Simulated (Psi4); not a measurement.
# GeH3 (SMILES [GeH3]) at UM06-L/def2-TZVPP

What is the energy change on altering one bond length of GeH3 at UM06-L/def2-TZVPP? 

The results are computed with Psi4 1.11.

3 further runs of the same task are left out: 1 that didn't finish, 2 set aside as unsound or not needed. Runs told in other sessions of the task aren't counted.

**1. The system as given**

The species is GeH3 (4 atoms), meant as a doublet with charge 0. SMILES: `[GeH3]`. Geometry: relaxed at PBE0-D4/def2-TZVP.

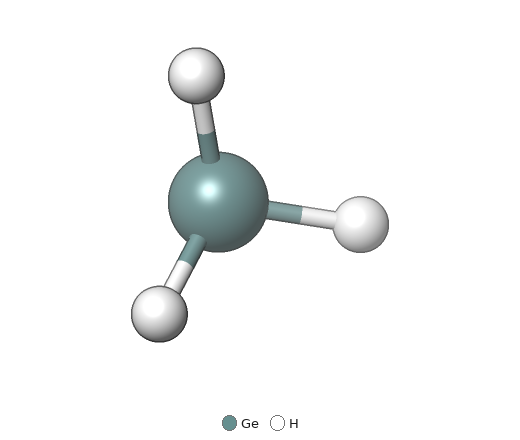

Viewed from a chosen angle; germanium teal, hydrogen white.

**2. Energy and forces at UM06-L/def2-TZVPP**

run.py reads:

```python
import psi4

psi4.set_memory('2200 MB')
psi4.set_num_threads(1)
psi4.core.set_output_file('run.log', False)

mol = psi4.geometry("""
0 2
Ge
H 1 1.539089
H 1 1.539135 2 111.11836
H 1 1.539106 2 111.11762 3 124.27885
units angstrom
symmetry c1
""")

psi4.set_options({
    'reference': 'uks',
    'puream': True,
    'e_convergence': 1e-09,
    'd_convergence': 1e-08,
    'scf_type': 'pk',
    'dft_radial_points': 99,
    'dft_spherical_points': 590,
    'maxiter': 100,
})

e_tot, wfn = psi4.gradient('m06-l/def2-TZVPP', molecule=mol, return_wfn=True)
psi4.oeprop(wfn, 'WIBERG_LOWDIN_INDICES', 'QUADRUPOLE', 'MAYER_INDICES')
print('gradient / Eh bohr^-1')
print(e_tot.np.round(6))
print(f'energy = {wfn.energy():.10f} Eh')
for k, v in sorted(psi4.core.scalar_variables().items()):
    print(f'{k:45s} {v:18.10f}')
```

On the command line:

```sh
$ python run.py
```

run.log:

```text
[...]
  Running in c1 symmetry.
[...]
  Nuclear repulsion =   33.632093081797727
[...]
  Multiplicity = 2
[...]
  Nalpha       = 18
  Nbeta        = 17
[...]
    Number of basis functions: 90
[...]
   @UKS iter   1: -2076.98899707394048   -1.49090e+00   3.53058e-02 DIIS/ADIIS
[...]
   @UKS iter  12: -2078.68967853151298   -9.09495e-13   6.71579e-09 DIIS
[...]
   @S^2 Observed:                7.515504291E-01
[...]
    Orbital Energies [Eh]
    ---------------------
    Alpha Occupied:
       1A   -398.056344     2A    -49.656420     3A    -44.078281
       4A    -44.075883     5A    -44.075883     6A     -6.210457
       7A     -4.335605     8A     -4.330468     9A     -4.330468
      10A     -1.123119    11A     -1.122205    12A     -1.122205
      13A     -1.118384    14A     -1.118384    15A     -0.518821
      16A     -0.326840    17A     -0.326837    18A     -0.192008
    Alpha Virtual:
      19A      0.026708    20A      0.041774    21A      0.041776
      22A      0.140297    23A      0.160232    24A      0.160233
      25A      0.217690    26A      0.217691    27A      0.288599
[...]
  @UKS Final Energy: -2078.68967853151298
   => Energetics <=
    Nuclear Repulsion Energy =             33.6320930817977271
    One-Electron Energy =               -2963.7387841765657868
    Two-Electron Energy =                 931.5298743138700956
    DFT Exchange-Correlation Energy =     -80.1128617506152381
    Empirical Dispersion Energy =           0.0000000000000000
    VV10 Nonlocal Energy =                  0.0000000000000000
    Total Energy =                      -2078.6896785315129819
  UHF NO Occupations:
  HONO-2 :   16  A 1.9998787
  HONO-1 :   17  A 1.9994962
[...]
  -Total Gradient:
     Atom            X                  Y                   Z
    ------   -----------------  -----------------  -----------------
       1        0.001835822950     0.000961123008     0.000672603471
       2       -0.000305840473    -0.000169574412    -0.001233903663
       3       -0.000313744024    -0.001184378006     0.000277221040
       4       -0.001165178236     0.000410962294     0.000279206063
[...]
 Multipole Moments:
 ------------------------------------------------------------------------------------
     Multipole            Electronic (a.u.)      Nuclear  (a.u.)        Total (a.u.)
 ------------------------------------------------------------------------------------
 L = 1.  Multiply by 2.5417464519 to convert [e a0] to [Debye]
 Dipole X            :         -1.2089741            1.2141436            0.0051695
 Dipole Y            :         -0.6390938            0.6418070            0.0027133
 Dipole Z            :         -0.4382241            0.4400998            0.0018757
 Magnitude           :                                                    0.0061322
 L = 2.  Multiply by 1.3450342976 to convert [e a0^2] to [Debye ang]
 Quadrupole XX       :        -20.0206246            4.9246455          -15.0959791
 Quadrupole XY       :          3.3920339           -3.4795220           -0.0874881
[...]
```

The script printed:

```text
gradient / Eh bohr^-1
[[ 0.001836  0.000961  0.000673]
 [-0.000306 -0.00017  -0.001234]
 [-0.000314 -0.001184  0.000277]
 [-0.001165  0.000411  0.000279]]
energy = -2078.6896785315 Eh
CURRENT ENERGY                                  -2078.6896785315
CURRENT REFERENCE ENERGY                        -2078.6896785315
DD SOLVATION ENERGY                                 0.0000000000
DFT FUNCTIONAL TOTAL ENERGY                     -2078.6896785315
DFT TOTAL ENERGY                                -2078.6896785315
DFT VV10 ENERGY                                     0.0000000000
DFT XC ENERGY                                     -80.1128617506
GRID ELECTRONS ALPHA                               17.9999999787
GRID ELECTRONS BETA                                16.9999999919
GRID ELECTRONS TOTAL                               34.9999999706
NUCLEAR REPULSION ENERGY                           33.6320930818
ONE-ELECTRON ENERGY                             -2963.7387841766
PCM POLARIZATION ENERGY                             0.0000000000
PE ENERGY                                           0.0000000000
SCF ITERATION ENERGY                            -2078.6896785315
SCF ITERATIONS                                     12.0000000000
SCF TOTAL ENERGY                                -2078.6896785315
TWO-ELECTRON ENERGY                               931.5298743139
XC GRID RADIAL POINTS                              99.0000000000
XC GRID SPHERICAL POINTS                          590.0000000000
XC GRID TOTAL POINTS                           222749.0000000000
```

Wall time 42 s (1 thread of AMD EPYC 7R32 (Zen 2), shared host); peak memory 1 GiB.

**3. The distorted shape**

run.py reads:

```python
import numpy as np
from ase.calculators.psi4 import Psi4
from ase import Atoms

a = Atoms(['Ge', 'H', 'H', 'H'], positions=[
    [0.304821, -0.323639, -0.171480],
    [1.145221, -0.088139, 1.096220],
    [-0.792579, -1.373639, 0.077820],
    [-0.386800, 1.192200, -0.768800],
])
calc = Psi4(atoms=a, method='m06-l', basis='def2-TZVPP', memory='2200MB', num_threads=1, charge=0, multiplicity=2, label='geh3', reference='uks')
calc.psi4.set_options({'puream': True, 'e_convergence': 1e-09, 'd_convergence': 1e-08, 'scf_type': 'pk', 'dft_radial_points': 99, 'dft_spherical_points': 590, 'maxiter': 100})
a.calc = calc

forces = a.get_forces()
print(f'energy: {a.get_potential_energy():.6f} eV')
print('forces / eV A^-1')
print(np.round(forces, 5))
```

On the command line:

```sh
$ python run.py
```

geh3.dat:

```text
[...]
  Running in c1 symmetry.
[...]
  Nuclear repulsion =   32.167327844670794
[...]
  Multiplicity = 2
[...]
  Nalpha       = 18
  Nbeta        = 17
[...]
    Number of basis functions: 90
[...]
   @UKS iter   1: -2076.94399735238676   -1.53212e+00   3.53596e-02 DIIS/ADIIS
[...]
   @UKS iter  13: -2078.67835444004504   -1.09139e-11   7.60364e-09 DIIS
[...]
   @S^2 Observed:                7.515125784E-01
[...]
    Orbital Energies [Eh]
    ---------------------
    Alpha Occupied:
       1A   -398.065481     2A    -49.664413     3A    -44.086270
       4A    -44.084319     5A    -44.083771     6A     -6.217733
       7A     -4.342722     8A     -4.338309     9A     -4.337245
      10A     -1.130057    11A     -1.128869    12A     -1.128711
      13A     -1.125620    14A     -1.124792    15A     -0.511879
      16A     -0.331225    17A     -0.309775    18A     -0.195361
    Alpha Virtual:
      19A     -0.008325    20A      0.033282    21A      0.040214
      22A      0.141940    23A      0.158851    24A      0.158873
      25A      0.215074    26A      0.215102    27A      0.287071
[...]
  @UKS Final Energy: -2078.67835444004504
   => Energetics <=
    Nuclear Repulsion Energy =             32.1673278446707940
    One-Electron Energy =               -2960.6444711802960228
    Two-Electron Energy =                 929.8674384385890335
    DFT Exchange-Correlation Energy =     -80.0686495430084619
    Empirical Dispersion Energy =           0.0000000000000000
    VV10 Nonlocal Energy =                  0.0000000000000000
    Total Energy =                      -2078.6783544400450410
  UHF NO Occupations:
  HONO-2 :   16  A 1.9998800
  HONO-1 :   17  A 1.9995132
[...]
 Multipole Moments:
 ------------------------------------------------------------------------------------
     Multipole            Electronic (a.u.)      Nuclear  (a.u.)        Total (a.u.)
 ------------------------------------------------------------------------------------
 L = 1.  Multiply by 2.5417464519 to convert [e a0] to [Debye]
 Dipole X            :          1.0198842           -0.9708335            0.0490507
 Dipole Y            :         -0.8491737            0.7177612           -0.1314124
 Dipole Z            :         -0.8686249            0.9412148            0.0725900
 Magnitude           :                                                    0.1579383
[...]
  -Total Gradient:
     Atom            X                  Y                   Z
    ------   -----------------  -----------------  -----------------
       1        0.014173830707    -0.036808340349     0.019519723649
       2       -0.000014768318    -0.001497374155    -0.002153061108
       3        0.002468183718     0.000145981151    -0.000840075393
       4       -0.016638720589     0.038161451989    -0.016506931141
[...]
```

The script printed:

```text
energy: -56563.719123 eV
forces / eV A^-1
[[-7.28850e-01  1.89276e+00 -1.00374e+00]
 [ 7.60000e-04  7.70000e-02  1.10710e-01]
 [-1.26920e-01 -7.51000e-03  4.32000e-02]
 [ 8.55600e-01 -1.96234e+00  8.48820e-01]]
```

Run time: 43 s. Hardware: 1 thread of AMD EPYC 7R32 (Zen 2), shared host; peak memory 1 GiB.

**4. Results**

Level: UM06-L/def2-TZVPP.

| quantity | value |
| --- | --- |
| first shape: total energy | -2078.68968 Eh |
| first shape: dipole moment | 0.02 D |
| first shape: HOMO energy (highest over α and β) | -5.22 eV |
| first shape: LUMO energy (lowest over α and β) | -3.88 eV |
| first shape: ⟨S²⟩ | 0.752 |
| first shape: largest force on an atom | 0.112 eV/Å |
| distorted shape: total energy | -2078.67835 Eh |
| distorted shape: dipole moment | 0.40 D |
| distorted shape: HOMO energy (highest over α and β) | -5.32 eV |
| distorted shape: LUMO energy (lowest over α and β) | -3.99 eV |
| distorted shape: ⟨S²⟩ | 0.752 |
| distorted shape: largest force on an atom | 2.303 eV/Å |
| energy change with the Ge1–H4 bond stretched from 1.539 to 1.770 Å | 0.308 eV |

**Reading.** With the Ge1–H4 bond stretched from 1.539 to 1.770 Å the energy rises by 0.31 eV (7.1 kcal/mol). The first shape isn't relaxed at this level, so the change isn't measured from a minimum.
